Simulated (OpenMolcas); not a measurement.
**quartet AlClF: a chain of runs**

We compute the energy (UHF/STO-3G), then a single-point energy (CASSCF(3,3)/STO-3G), then the energy (CASPT2(3,3)/STO-3G), then the energy (SC-NEVPT2(3,3)/STO-3G), then a single-point energy (MRCI(3,3)/STO-3G) of quartet AlClF. 

The results are computed with OpenMolcas 26.06.

3 further runs of the same task are left out: 2 that didn't finish, 1 set aside as unsound or not needed.

## Step 1: The system as given

The species is AlClF (3 atoms), meant as a quartet with charge 0. As SMILES of the parent species, `[F][Al][Cl]`. Geometry: a GFN2-xTB relaxation, a rough one for these elements and not checked as a minimum. That shape belongs to the parent species and isn't relaxed for this state.

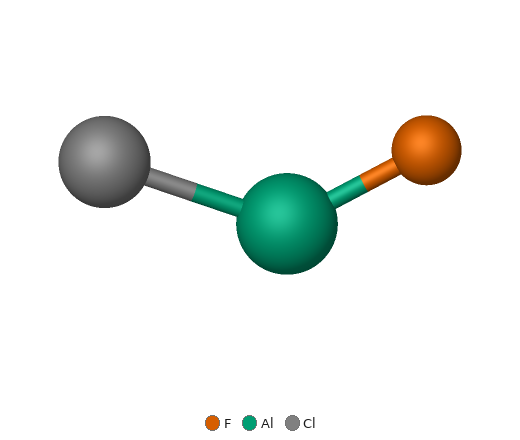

Viewed from a chosen angle; fluorine orange, aluminium teal, chlorine grey.

## Step 2: The energy at UHF/STO-3G (run 1)

File step1.inp:

```
* AlClF Hartree-Fock

&gateway
 baslib = $CurrDir
 coord
 3
 angstrom
 F       -1.102140       1.122520      -0.489250
 Al      -0.334980      -0.328550      -0.216760
 Cl       1.437120      -0.793970       0.706020
 basis = STO-3G
 group = NoSym

&seward

&scf
 uhf
 spin = 4
 scramble = 0.25
 prorbitals = 1 1
```

The basis set STO-3G is read from a file made from the Basis Set Exchange's data (not shown).

On the command line:

```
$ export MOLCAS_MEM=1860
$ pymolcas step1.inp > step1.log
```

The log of the run:

```text
--- Start Module: gateway ---
[...]
--- Stop Module: gateway /rc=_RC_ALL_IS_WELL_ ---
--- Start Module: seward ---
[...]
      Basis functions           23
--- Stop Module: seward /rc=_RC_ALL_IS_WELL_ ---
--- Start Module: scf ---
[...]
       Convergence after  36 Iterations
[...]
::    Total SCF energy                               -791.4516005041
[...]
      Total spin, S                                     1.5002737540
[...]
      Total electronic charge=   39.000000
      Total            charge=   -0.000000
[...]
      Dipole Moment (debye):
      Origin of the operator (angstrom)=    0.2505   -0.1890    0.1179
                   X= -5.0828E+00               Y=  3.4993E+00               Z= -2.4268E+00           Total=  6.6310E+00
      Quadrupole Moment (debye*angstrom):
[...]
--- Stop Module: scf /rc=_RC_ALL_IS_WELL_ ---
[...]
```

Wall time 2.3 s (1 thread of Arm Neoverse V1, shared host); peak memory 0.37 GiB.

## Step 3: The energy at CASSCF(3,3)/STO-3G (run 2)

File step2.inp:

```
&GATEWAY
 BasLib
 $CurrDir
 Coord
 3
 angstrom
 F       -1.102140       1.122520      -0.489250
 Al      -0.334980      -0.328550      -0.216760
 Cl       1.437120      -0.793970       0.706020
 Basis
 STO-3G
 Group
 NoSym

&SEWARD

&RASSCF
 FileOrb
 $CurrDir/step1.UnaOrb
 Spin
 4
 Nactel
 3 0 0
 Inactive
 18
 Ras2
 3
 OrbListing
 Nothing
```

The basis set STO-3G is read from a file made from the Basis Set Exchange's data (not shown).

On the command line:

```
$ export MOLCAS_MEM=1860
$ pymolcas step2.inp > step2.log
```

The log of the run:

```text
--- Start Module: gateway ---
[...]
--- Stop Module: gateway /rc=_RC_ALL_IS_WELL_ ---
--- Start Module: seward ---
[...]
      Basis functions           23
--- Stop Module: seward /rc=_RC_ALL_IS_WELL_ ---
--- Start Module: rasscf ---
[...]
      Number of active orbitals                  3
[...]
      Spin quantum number                      1.5
[...]
      Active orbitals                            3
[...]
      Number of CSFs                             1
[...]
      Number of root(s) required                 1
[...]
      Convergence after  7 iterations
[...]
      printout of CI-coefficients larger than  0.05 for root  1
      energy=    -791.451076
      conf/sym  111     Coeff  Weight
             1  uuu   1.00000 1.00000
      Natural orbitals and occupation numbers for root  1
      sym 1:   1.000000   1.000000   1.000000
      ************************************************************************************************************************
      *                                                    Final results                                                     *
[...]
::    RASSCF root number  1 Total energy:   -791.45107640
[...]
      Total electronic charge=   39.000000
      Total            charge=   -0.000000
[...]
      Dipole Moment (debye):
      Origin of the operator (angstrom)=    0.2505   -0.1890    0.1179
                   X= -5.0841E+00               Y=  3.5010E+00               Z= -2.4274E+00           Total=  6.6331E+00
      Quadrupole Moment (debye*angstrom):
[...]
--- Stop Module: rasscf /rc=_RC_ALL_IS_WELL_ ---
[...]
```

Run time: 1.8 s. Hardware: 1 thread of Arm Neoverse V1, shared host; peak memory 0.37 GiB.

## Step 4: The energy at CASPT2(3,3)/STO-3G (run 3)

File step3.inp:

```
&gateway
 baslib
 $CurrDir
 coord
 3
 angstrom
 F       -1.102140       1.122520      -0.489250
 Al      -0.334980      -0.328550      -0.216760
 Cl       1.437120      -0.793970       0.706020
 basis
 STO-3G
 group
 NoSym

&seward

&rasscf
 fileorb
 $CurrDir/step2.RasOrb
 spin
 4
 nactel
 3 0 0
 inactive
 18
 ras2
 3
 orblisting
 Nothing

&caspt2
 imaginary
 0.1
 frozen
 11
```

The basis set STO-3G is read from a file made from the Basis Set Exchange's data (not shown).

On the command line:

```
$ export MOLCAS_MEM=1860
$ pymolcas step3.inp > step3.log
```

The log of the run:

```text
--- Start Module: gateway ---
[...]
--- Stop Module: gateway /rc=_RC_ALL_IS_WELL_ ---
[...]
      Basis functions           23
[...]
--- Start Module: rasscf ---
[...]
      Number of active orbitals                  3
[...]
      Spin quantum number                      1.5
[...]
      Active orbitals                            3
[...]
      Number of CSFs                             1
[...]
      Number of root(s) required                 1
[...]
      Convergence after  4 iterations
[...]
      printout of CI-coefficients larger than  0.05 for root  1
      energy=    -791.451076
      conf/sym  111     Coeff  Weight
             1  uuu   1.00000 1.00000
      Natural orbitals and occupation numbers for root  1
      sym 1:   1.000000   1.000000   1.000000
      ************************************************************************************************************************
      *                                                    Final results                                                     *
[...]
::    RASSCF root number  1 Total energy:   -791.45107640
[...]
      Total electronic charge=   39.000000
      Total            charge=   -0.000000
[...]
      Dipole Moment (debye):
      Origin of the operator (angstrom)=    0.2505   -0.1890    0.1179
                   X= -5.0841E+00               Y=  3.5010E+00               Z= -2.4274E+00           Total=  6.6331E+00
      Quadrupole Moment (debye*angstrom):
[...]
--- Stop Module: rasscf /rc=_RC_ALL_IS_WELL_ ---
--- Start Module: caspt2 ---
[...]
 ###    WARNING: User changed nr of frozen orbitals.                         ###
 ###############################################################################
[...]
      E2 (Variational):          -0.0112204589
      Total energy:            -791.4622968590
[...]
      Reference weight:           0.99408
[...]
::    CASPT2 Root  1     Total energy:   -791.46229686
[...]
--- Stop Module: caspt2 /rc=_RC_ALL_IS_WELL_ ---
[...]
```

Run time: 1.8 s. Hardware: 1 thread of Arm Neoverse V1, shared host; peak memory 0.37 GiB.

## Step 5: The energy at SC-NEVPT2(3,3)/STO-3G (run 4)

File step4.input:

```
>>> EXPORT MOLCAS_PRINT=2
&GATEWAY
BASLIB = $CurrDir
COORD
3
angstrom
F       -1.102140       1.122520      -0.489250
Al      -0.334980      -0.328550      -0.216760
Cl       1.437120      -0.793970       0.706020
BASIS = STO-3G
GROUP = NoSym
&SEWARD
&RASSCF
FILEORB = $CurrDir/step2.RasOrb
SPIN = 4
NACTEL = 3 0 0
INACTIVE = 18
RAS2 = 3
ORBLISTING = Nothing
&CASPT2
SC-NEVPT2
FROZEN = 11
```

The basis set STO-3G is read from a file made from the Basis Set Exchange's data (not shown).

On the command line:

```
$ export MOLCAS_MEM=1860
$ pymolcas step4.input > step4.log
```

The log of the run:

```text
--- Start Module: gateway ---

                                              &GATEWAY

                       available to each process: 1.9 GB of memory, 1 thread

 Basis Set     1 Label: F.STO-3G
 Basis set is read from library:.
 basistype.tbl is not found

 Basis Set     2 Label: AL.STO-3G
 Basis set is read from library:.
 basistype.tbl is not found

 Basis Set     3 Label: CL.STO-3G
 Basis set is read from library:.
 basistype.tbl is not found

++    Symmetry information:
      ---------------------

                    Character Table for C1

                             E
                    a        1  x, y, xy, Rz, z, xz, Ry, yz, Rx, I
--

++    Basis set information:
      ----------------------

      Basis set label: F.STO-3G.........

[... 184 lines left out ...]
                                         RASSCF iterations: Energy and convergence statistics
[... 19 lines left out ...]
      printout of CI-coefficients larger than  0.05 for root  1
[... 4 lines left out ...]
      Natural orbitals and occupation numbers for root  1
[... 10 lines left out ...]
      RASSCF energy for state  1                   -791.45107640
[... 13 lines left out ...]
      Von Neumann Entropy (Root   1) =  1.50000
[... 57 lines left out ...]
      Spin density orbitals for root   1 are written to the SPDORB.1 file
[... 74 lines left out ...]
 Compute H0 matrices for state    1
[... 4 lines left out ...]
********************************************************************************
  NEVPT2 EQUATION SOLUTION
--------------------------------------------------------------------------------
 ###############################################################################
 ###    Location: AixRd                                                      ###
 ###    File: LUCIEX                                                         ###
 ###    Premature abort while reading buffer from disk                       ###
 ###    End of file reached                                                  ###
 ###############################################################################

--- Stop Module: caspt2 /rc=-6 ---

.########################.
.# Non-zero return code #.
.########################.

    Timing: Wall=1.53 User=1.19 System=0.33
```

It took 1.8 s on 1 thread of Arm Neoverse V1, shared host; peak memory 0.37 GiB.

The run ended with an error.

## Step 6: The energy at MRCI(3,3)/STO-3G (run 5)

File step5.input:

```
* AlClF MRCI

&gateway
  baslib=$CurrDir
  coord
  3
  angstrom
  F       -1.102140       1.122520      -0.489250
  Al      -0.334980      -0.328550      -0.216760
  Cl       1.437120      -0.793970       0.706020
  basis=STO-3G
  group=NoSym

&seward

&rasscf
  fileorb=$CurrDir/step2.RasOrb
  spin=4
  nactel=3 0 0
  inactive=18
  ras2=3
  orblisting=Nothing

&motra
  lumorb
  frozen=11

&guga
  electrons=17
  spin=4
  inactive=7
  active=3
  ciall=1

&mrci
  sdci
```

The basis set STO-3G is read from a file made from the Basis Set Exchange's data (not shown).

On the command line:

```
$ export MOLCAS_MEM=1860
$ pymolcas step5.input > step5.log
```

The log of the run:

```text
--- Start Module: gateway ---
[...]
--- Stop Module: gateway /rc=_RC_ALL_IS_WELL_ ---
[...]
      Basis functions           23
[...]
      Number of active orbitals                  3
[...]
      Spin quantum number                      1.5
[...]
      Active orbitals                            3
[...]
      Number of CSFs                             1
[...]
      Number of root(s) required                 1
[...]
      Convergence after  4 iterations
[...]
      printout of CI-coefficients larger than  0.05 for root  1
      energy=    -791.451076
      conf/sym  111     Coeff  Weight
             1  uuu   1.00000 1.00000
      Natural orbitals and occupation numbers for root  1
      sym 1:   1.000000   1.000000   1.000000
      ************************************************************************************************************************
      *                                                    Final results                                                     *
[...]
::    RASSCF root number  1 Total energy:   -791.45107640
[...]
      Dipole Moment (debye):
      Origin of the operator (angstrom)=    0.2505   -0.1890    0.1179
                   X= -5.0841E+00               Y=  3.5010E+00               Z= -2.4274E+00           Total=  6.6331E+00
      Quadrupole Moment (debye*angstrom):
[...]
      *** WARNING: Default frozen orbitals is overwritten by user input.
      *** Default values:   8
[...]
--- Start Module: guga ---
[...]
--- Stop Module: guga /rc=_RC_ALL_IS_WELL_ ---
--- Start Module: mrci ---
[...]
       (But an ACPF correction will be computed)
       USE THE DEFAULT ACPF G-VALUE GFAC=  0.11764705882352941
[...]
                      CI ENERGY:  -791.46594718
[...]
                ACPF CORRECTION:    -0.00021367
[...]
      Total electronic charge=   39.000000
      Total            charge=   -0.000000
[...]
     ACPF CORRECTION:     -0.00021367
[...]
  CI State   1     Total energy:   -791.46594718     QDav:     -0.00024263     QACPF:     -0.00021367
[...]
--- Stop Module: mrci /rc=_RC_ALL_IS_WELL_ ---
[...]
```

It took 2 s on 1 thread of Arm Neoverse V1, shared host; peak memory 0.37 GiB.

## Step 7: What came out

```
                                                 quantity                value
                          run 1, UHF/STO-3G: total energy        -791.45160 Eh
                         run 1, UHF/STO-3G: dipole moment               6.63 D
    run 1, UHF/STO-3G: HOMO energy (highest over α and β)             -1.37 eV
     run 1, UHF/STO-3G: LUMO energy (lowest over α and β)              3.00 eV
                                  run 1, UHF/STO-3G: ⟨S²⟩                3.751
                  run 2, CASSCF(3,3)/STO-3G: total energy        -791.45108 Eh
run 2, CASSCF(3,3)/STO-3G: dipole moment (CASSCF density)               6.63 D
                  run 3, CASPT2(3,3)/STO-3G: total energy        -791.46230 Eh
run 3, CASPT2(3,3)/STO-3G: dipole moment (CASSCF density)               6.63 D
                    run 5, MRCI(3,3)/STO-3G: total energy        -791.46595 Eh
  run 5, MRCI(3,3)/STO-3G: dipole moment (CASSCF density)               6.63 D
                             run 4, SC-NEVPT2(3,3)/STO-3G  no result (crashed)
```

In words: Mulliken charges (run 3, CASPT2(3,3)/STO-3G) of the CASSCF density run from -0.57 on Cl3 to +0.40 on Al2; they depend strongly on the basis. 1 of the 5 runs did not end normally.
